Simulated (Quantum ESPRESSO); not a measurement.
# Ga₈As₃P₅: an alloy's bands

An alloy of GaP and GaAs with 37.5 % of GaAs (Ga₈As₃P₅, 16 atoms in one periodic arrangement; its atoms are relaxed, its cell lies between those of the end members). It has the zinc-blende structure. Each dot is a level of the alloy's cell, equal ones taken together; its area is the share that it holds at that wave vector k of the small cell. Taken from an LDA calculation by Quantum ESPRESSO (a plane-wave cutoff of 544 eV and 4 × 4 × 4 k-points). Zero is the highest filled state on the path.

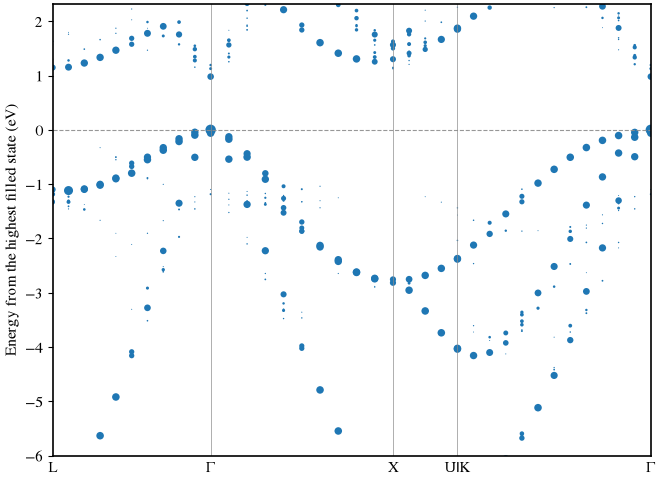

Listed are the band edges at the labelled points, among levels that hold over a fifth of a state. Levels within 0.08 eV are counted together, so the share can exceed one. Of the labelled points, Γ has the lowest empty level, at 0.98 eV.

| point | highest filled level (eV) | small-cell states held | lowest empty level (eV) | small-cell states held  |
| --- | --- | --- | --- | --- |
| L | −1.10 | 0.93 | 1.13 | 0.87 |
| Γ | 0.00 | 2.87 | 0.98 | 0.75 |
| X | −2.75 | 1.98 | 1.30 | 0.63 |
| U | −2.38 | 0.95 | 1.85 | 0.93 |
| K | −2.37 | 0.93 | 1.87 | 0.95 |

The functional lowers Γ against X, so which of the two valleys is lower can differ in the real alloy. Semilocal gaps are too small as a rule, and one small cell can't show the smooth broadening of a true random alloy. Spin–orbit coupling is left out.

Wall times in the study that this comes from, which may hold more runs than are used here (Quantum ESPRESSO's pw.x, LDA, Ga8As3P5, 16 atoms, cutoff 544.2 eV), all on 8 MPI ranks of Arm Neoverse V1, shared host:

| run | k-mesh | wall time |
| --- | --- | --- |
| SCF | 4×4×4 | 95 s |
| bands at fixed density | – | 5.7 min |

Each time is that of one step. Some steps read the files of earlier runs, which need not all be listed here.

[This study's Quantum ESPRESSO runs used version 7.5.]
